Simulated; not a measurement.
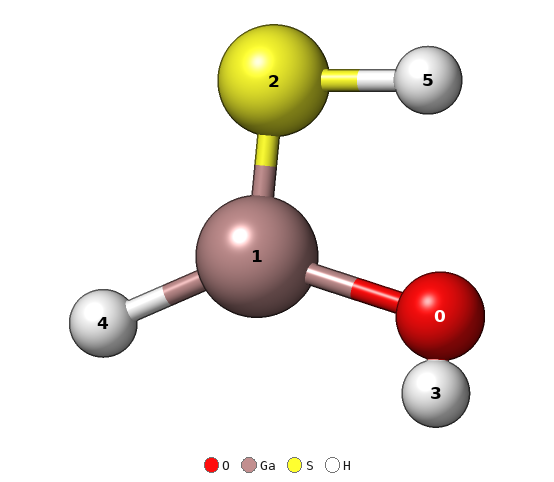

The structure as it stands in the input. Atoms are numbered from 0, in the order of the input.

The calculation was set up as follows.

```yaml
crystal:
  periodic: [false, false, false]
  atoms:
    - {symbol: O, position_ang: [-0.842048, -0.764646, 0.616123]}
    - {symbol: Ga, position_ang: [0.137582, 0.165115, -0.595242]}
    - {symbol: S, position_ang: [1.124271, 0.928891, 0.308479]}
    - {symbol: H, position_ang: [-1.284989, -1.110213, 0.243359]}
    - {symbol: H, position_ang: [0.263171, 0.396229, -2.121812]}
    - {symbol: H, position_ang: [0.602014, 0.384625, 1.549092]}
basis:
  gaussian: {orbitals: def2-SVP}
hamiltonian: {xc: pbe, dispersion: d4}
relax: {f_tol: 0.03, max_steps: 250}
```

It was started with:

```sh
dft run in.yaml --threads 2 --pin off --events-out ev --progress --plain --max-ram 4352MiB
```

Output (its end):

```
877 factors; their error is unknown
mean field -65284.30304642 eV, -2399.1538856661 hartree, gradient 5.5e-5 eV, S^2 0.000000; 1 other end points of the search recorded, 0 dependent functions left out
the calculation of the forces begins
reference -65284.30308087 eV, -2399.1538869319 hartree; 29, 29 occupied and 50, 50 virtual orbitals, 877 factors
Total energy: -65284.41611649 eV, -2399.1580409142 hartree
Atom 0 at    -1.008569    -0.890271     0.421240 Å, force     0.002931     0.000672     0.024970 eV/Å
Atom 1 at     0.087622     0.122661    -0.592431 Å, force    -0.004535    -0.002727    -0.017903 eV/Å
Atom 2 at     1.531706     1.247294     0.643391 Å, force     0.013365     0.011664    -0.002927 eV/Å
Atom 3 at    -1.653692    -1.394400    -0.107347 Å, force    -0.005735    -0.003748    -0.014791 eV/Å
Atom 4 at     0.022830     0.195075    -2.156976 Å, force    -0.000530    -0.000276    -0.000342 eV/Å
Atom 5 at     1.020103     0.719643     1.792121 Å, force    -0.005496    -0.005585     0.010993 eV/Å
Dipole moment:    -0.243112    -0.189433    -0.205244 e Å
```

Time and hardware: the calculation behind this (6 atoms in its input) needed 11 s (wall time) on 2 threads of Intel Xeon Platinum 8259CL. The host was shared with other jobs. The program was a development build.
